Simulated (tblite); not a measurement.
**C7H11N3: geometry relaxation**

C7H11N3, SMILES C=Cn1ncnc1C(C)C, computed with GFN2-xTB geometry optimisation, gas phase (tblite 0.8.0).

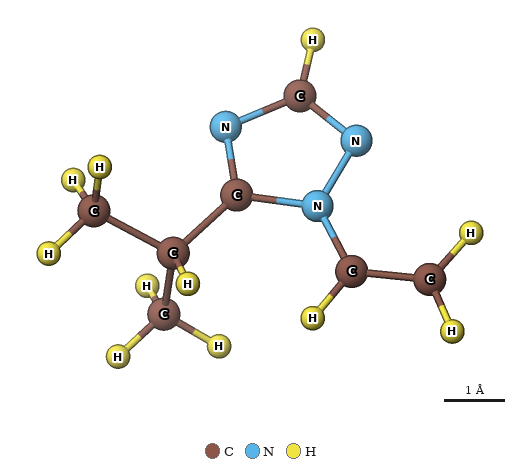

**Figure 1.** The input geometry (ball-and-stick view, seen at a tilt). Bond lengths as drawn: C–C 1.35 to 1.54 Å, C–H 1.07 to 1.10 Å, C–N 1.32 to 1.41 Å and N–N 1.37 Å.

The input
```
{"job": {"kind": "relax", "xc": "GFN2-xTB", "basis": "xTB"}, "charge": 0, "multiplicity": 1}
C      2.935400     0.572500     1.646200
C      1.884100     0.183400     0.885900
N      0.570200     0.586700     1.078600
N      0.127900     1.471200     2.022500
C     -1.174400     1.561000     1.797500
N     -1.640400     0.817300     0.755900
C     -0.554800     0.203000     0.317400
C     -0.506600    -0.764200    -0.823300
C     -0.187600    -0.040400    -2.130000
C     -1.842100    -1.526200    -0.955000
H      2.792300     1.264500     2.474900
H      3.927800     0.214200     1.450100
H      2.062600    -0.506700     0.088100
H     -1.802800     2.201700     2.388100
H      0.258400    -1.514200    -0.644800
H     -0.147100    -0.739000    -2.957400
H      0.774000     0.480100    -2.067500
H     -0.954800     0.710900    -2.364600
H     -2.671000    -0.845200    -1.177600
H     -1.777000    -2.264200    -1.758200
H     -2.083100    -2.049300    -0.027300
```

The first line tells a small driver script what to run in tblite; the rest is the geometry in Å.

Run on 1 CPU thread, shared host.

Run as:
```bash
OMP_NUM_THREADS=1 python <driver script> task.json out
```

Log
```
step      E/eV     max force
  0    -798.58686    1.960
  1    -798.67095    1.608
  2    -798.70076    0.425
  3    -798.71198    0.401
  4    -798.72596    0.254
  5    -798.73184    0.205
  6    -798.73625    0.173
  7    -798.73927    0.146
  8    -798.74123    0.140
  9    -798.74322    0.153
 10    -798.74596    0.173
 11    -798.74896    0.166
 12    -798.75131    0.107
 13    -798.75269    0.114
 14    -798.75351    0.098
 15    -798.75416    0.057
 16    -798.75473    0.058
 17    -798.75531    0.063
 18    -798.75595    0.075
 19    -798.75654    0.063
 20    -798.75700    0.048
 21    -798.75737    0.065
 22    -798.75781    0.085
 23    -798.75839    0.081
 24    -798.75896    0.051
 25    -798.75937    0.040
 26    -798.75966    0.042
 27    -798.75994    0.053
 28    -798.76019    0.038
 29    -798.76037    0.023
 30    -798.76048    0.021
 31    -798.76057    0.022
 32    -798.76066    0.022
 33    -798.76075    0.023
 34    -798.76084    0.024
 35    -798.76095    0.028
 36    -798.76109    0.033
 37    -798.76124    0.030
 38    -798.76135    0.029
 39    -798.76143    0.025
 40    -798.76151    0.020
 41    -798.76159    0.022
 42    -798.76167    0.018
 43    -798.76173    0.016
 44    -798.76178    0.013
 45    -798.76181    0.013
 46    -798.76184    0.009
```

Trajectory as extended XYZ (Å, eV, eV/Å), 5 of the 47 frames kept, from step=0 to step=46
```
21
Properties=species:S:1:pos:R:3:forces:R:3 step=0 energy=-798.58686
C     2.9354    0.5725    1.6462   -1.5120   0.0370  -0.3630
C     1.8841    0.1834    0.8859    1.2460   0.6750   1.3540
N     0.5702    0.5867    1.0786   -1.6650   0.0490  -0.5370
N     0.1279    1.4712    2.0225   -0.6210  -0.5750  -0.7500
C    -1.1744    1.5610    1.7975    0.7890  -0.0730  -0.1380
N    -1.6404    0.8173    0.7559    1.4370  -0.0920   0.4580
C    -0.5548    0.2030    0.3174    0.4790   0.2590   0.4750
C    -0.5066   -0.7642   -0.8233   -0.6600  -0.0940  -0.0390
C    -0.1876   -0.0404   -2.1300    0.0190   0.6220  -0.1250
C    -1.8421   -1.5262   -0.9550   -0.1330   0.1720   0.0530
H     2.7923    1.2645    2.4749    0.0580  -0.2750  -0.3510
H     3.9278    0.2142    1.4501   -0.0570  -0.0050  -0.0380
H     2.0626   -0.5067    0.0881   -0.2610  -0.1650  -0.3260
H    -1.8028    2.2017    2.3881    0.0610  -0.1050  -0.0710
H     0.2584   -1.5142   -0.6448    0.3030  -0.0910   0.1540
H    -0.1471   -0.7390   -2.9574    0.0230  -0.1330  -0.0300
H     0.7740    0.4801   -2.0675   -0.1450  -0.1080  -0.0010
H    -0.9548    0.7109   -2.3646    0.1840  -0.2540   0.1800
H    -2.6710   -0.8452   -1.1776    0.3120  -0.0890   0.0860
H    -1.7770   -2.2642   -1.7582    0.0570   0.1460   0.1150
H    -2.0831   -2.0493   -0.0273    0.0860   0.1000  -0.1070
21
Properties=species:S:1:pos:R:3:forces:R:3 step=12 energy=-798.75131
C     2.8679    0.5881    1.6508   -0.0300  -0.0030  -0.0520
C     1.8736    0.1732    0.8808    0.0150  -0.0070   0.0460
N     0.5528    0.5658    1.0373   -0.0530   0.0400  -0.0160
N     0.1553    1.4452    1.9762    0.0550  -0.0080   0.0310
C    -1.1334    1.5525    1.7846    0.1000  -0.0070  -0.0260
N    -1.6023    0.7950    0.7703    0.0020  -0.0330   0.0080
C    -0.5358    0.1779    0.3133   -0.0630   0.0170   0.0210
C    -0.4985   -0.7830   -0.8241    0.0080   0.0010  -0.0460
C    -0.1820   -0.0335   -2.1236    0.0050   0.0280  -0.0060
C    -1.8327   -1.5127   -0.9438   -0.0100   0.0110   0.0070
H     2.7095    1.2790    2.4621   -0.0230  -0.0620  -0.0840
H     3.8649    0.2355    1.4610    0.0400   0.0510   0.0800
H     2.0213   -0.5185    0.0623    0.0300   0.0440   0.0480
H    -1.7506    2.1896    2.3859   -0.0110  -0.0450  -0.0610
H     0.2908   -1.5218   -0.6398   -0.0200   0.0020   0.0130
H    -0.1444   -0.7340   -2.9547    0.0190   0.0070   0.0040
H     0.7730    0.4851   -2.0585   -0.0010  -0.0110  -0.0010
H    -0.9590    0.6999   -2.3252    0.0000   0.0070   0.0120
H    -2.6262   -0.8019   -1.1485   -0.0270   0.0320  -0.0040
H    -1.7834   -2.2394   -1.7505   -0.0320  -0.0170  -0.0030
H    -2.0698   -2.0249   -0.0165   -0.0040  -0.0470   0.0260
21
Properties=species:S:1:pos:R:3:forces:R:3 step=23 energy=-798.75839
C     2.8610    0.5958    1.6513    0.0380   0.0220   0.0100
C     1.8870    0.1632    0.8683   -0.0520   0.0020   0.0080
N     0.5646    0.5585    1.0202    0.0050  -0.0130   0.0040
N     0.1762    1.4400    1.9615   -0.0060   0.0180  -0.0150
C    -1.1134    1.5459    1.7784   -0.0250  -0.0140   0.0070
N    -1.5920    0.7794    0.7751   -0.0320   0.0390   0.0260
C    -0.5301    0.1641    0.3106   -0.0160   0.0150  -0.0070
C    -0.5031   -0.7912   -0.8307   -0.0140  -0.0070   0.0350
C    -0.1805   -0.0298   -2.1207   -0.0020  -0.0100  -0.0100
C    -1.8455   -1.5094   -0.9407   -0.0220  -0.0080  -0.0010
H     2.6551    1.2888    2.4463   -0.0030   0.0200   0.0240
H     3.8748    0.2719    1.5101    0.0140  -0.0060  -0.0040
H     2.0430   -0.5295    0.0543    0.0330   0.0090   0.0180
H    -1.7411    2.1811    2.3721    0.0650  -0.0380  -0.0290
H     0.2812   -1.5328   -0.6424    0.0060  -0.0420  -0.0420
H    -0.1375   -0.7210   -2.9583    0.0010  -0.0100  -0.0230
H     0.7745    0.4860   -2.0457    0.0210   0.0000   0.0080
H    -0.9542    0.7079   -2.3168   -0.0160   0.0060   0.0030
H    -2.6369   -0.7892   -1.1260    0.0070   0.0060   0.0060
H    -1.8191   -2.2315   -1.7534   -0.0050   0.0130  -0.0040
H    -2.0728   -2.0312   -0.0142    0.0060  -0.0020  -0.0120
21
Properties=species:S:1:pos:R:3:forces:R:3 step=34 energy=-798.76084
C     2.8601    0.6123    1.6619    0.0110   0.0070  -0.0040
C     1.8967    0.1651    0.8723    0.0070  -0.0010   0.0150
N     0.5707    0.5518    1.0129   -0.0030  -0.0120   0.0010
N     0.1850    1.4378    1.9509    0.0040   0.0020  -0.0160
C    -1.1048    1.5411    1.7731   -0.0010  -0.0190   0.0130
N    -1.5879    0.7703    0.7765    0.0010   0.0010  -0.0090
C    -0.5271    0.1527    0.3092   -0.0020   0.0020  -0.0070
C    -0.5100   -0.8012   -0.8353    0.0060  -0.0050   0.0040
C    -0.1830   -0.0330   -2.1219    0.0010  -0.0060   0.0090
C    -1.8594   -1.5078   -0.9434    0.0070   0.0070   0.0020
H     2.6436    1.3080    2.4529   -0.0080   0.0000  -0.0050
H     3.8774    0.2947    1.5308    0.0140  -0.0020  -0.0040
H     2.0725   -0.5312    0.0652   -0.0120   0.0080   0.0110
H    -1.7234    2.1783    2.3704   -0.0090   0.0040  -0.0050
H     0.2689   -1.5530   -0.6618    0.0070  -0.0010   0.0080
H    -0.1376   -0.7169   -2.9662   -0.0160  -0.0020   0.0070
H     0.7751    0.4770   -2.0374   -0.0040   0.0040  -0.0070
H    -0.9541    0.7095   -2.3132    0.0070  -0.0070  -0.0030
H    -2.6460   -0.7776   -1.1084    0.0020  -0.0040   0.0050
H    -1.8473   -2.2184   -1.7666   -0.0020   0.0230  -0.0060
H    -2.0785   -2.0426   -0.0225   -0.0070   0.0020  -0.0080
21
Properties=species:S:1:pos:R:3:forces:R:3 step=46 energy=-798.76184
C     2.8652    0.6241    1.6641   -0.0010   0.0020  -0.0010
C     1.9026    0.1650    0.8802    0.0020  -0.0040   0.0050
N     0.5744    0.5460    1.0181   -0.0030   0.0040  -0.0050
N     0.1850    1.4352    1.9515    0.0000  -0.0070   0.0050
C    -1.1049    1.5348    1.7716    0.0030   0.0050   0.0000
N    -1.5838    0.7619    0.7752   -0.0010   0.0010   0.0010
C    -0.5211    0.1447    0.3120   -0.0040   0.0010  -0.0020
C    -0.5071   -0.8078   -0.8329    0.0030   0.0010  -0.0070
C    -0.1844   -0.0405   -2.1209    0.0050   0.0020  -0.0010
C    -1.8631   -1.5000   -0.9469    0.0010  -0.0020  -0.0010
H     2.6437    1.3238    2.4501   -0.0010   0.0050  -0.0040
H     3.8847    0.3120    1.5351    0.0000  -0.0020  -0.0060
H     2.0794   -0.5368    0.0785   -0.0050  -0.0010   0.0000
H    -1.7266    2.1748    2.3625   -0.0040   0.0010   0.0060
H     0.2679   -1.5642   -0.6622    0.0000   0.0000   0.0040
H    -0.1514   -0.7261   -2.9644   -0.0010   0.0030   0.0010
H     0.7757    0.4670   -2.0473    0.0030  -0.0030   0.0030
H    -0.9552    0.7038   -2.3061    0.0090   0.0000  -0.0030
H    -2.6426   -0.7577   -1.0898   -0.0020  -0.0010   0.0050
H    -1.8620   -2.1874   -1.7893   -0.0070  -0.0010  -0.0040
H    -2.0853   -2.0556   -0.0396    0.0040  -0.0040   0.0040
```

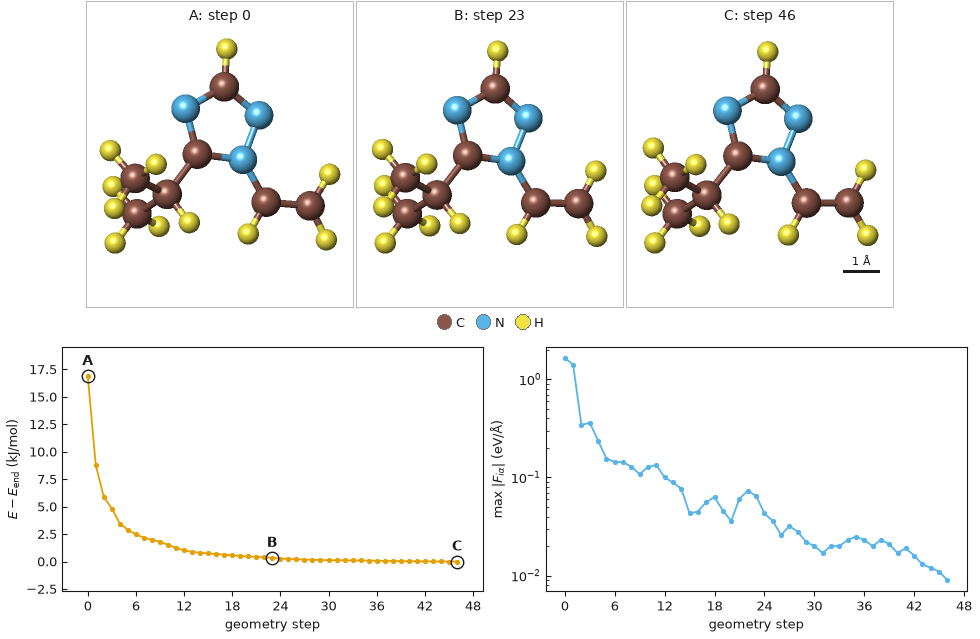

**Figure 2.** Frames of the relaxation (ball-and-stick view, seen at a tilt) above the curves, on which the letters mark them (steps are counted from 0).

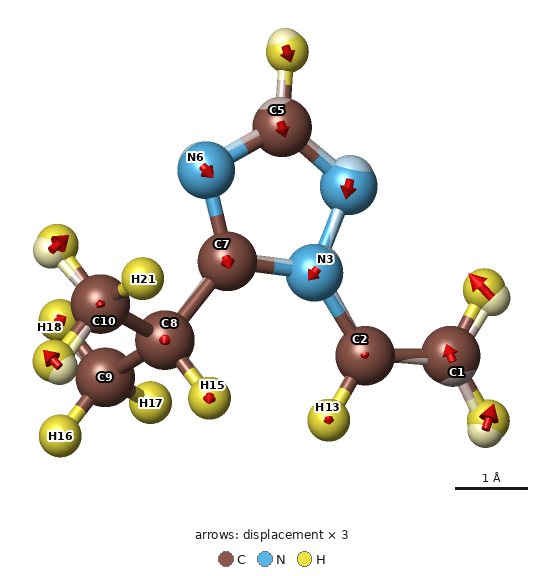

**Figure 3.** Start (faint) and end (solid) with the displacements as red arrows, magnified 3 times (ball-and-stick view, seen at a tilt). The two geometries are laid on each other by the best rigid fit. The largest move after the best rigid fit is that of H11, 0.16 Å. By element the largest moves are H 0.16 Å, N 0.10 Å, C 0.09 Å. Among the contacts that change: N3–C7 1.411 → 1.364 Å, C1–C2 1.355 → 1.324 Å, N3–N4 1.367 → 1.347 Å, N4–C5 1.325 → 1.306 Å. Among the angles that change: C1–C2–H13 118.3° → 123.1°, C2–N3–N4 126.2° → 121.8°, C10–C8–H15 106.4° → 109.1°. After 46 geometry steps the energy has fallen by 16.9 kJ/mol. The largest force component goes from 1.7 to 0.009 eV/Å. (Atoms are counted from 1 in the order of the input.)

Results in brief

```json
{"quantity": "outcome", "value": "converged"}
{"quantity": "total energy", "value": "−798.7618 eV"}
{"quantity": "peak memory", "value": "0.18 GiB"}
```

The GFN2-xTB geometry optimisation behind this (21 atoms in its input) took 0.29 s of wall time on one thread of Arm Neoverse V2. The machine was shared with other jobs, which can slow a run.
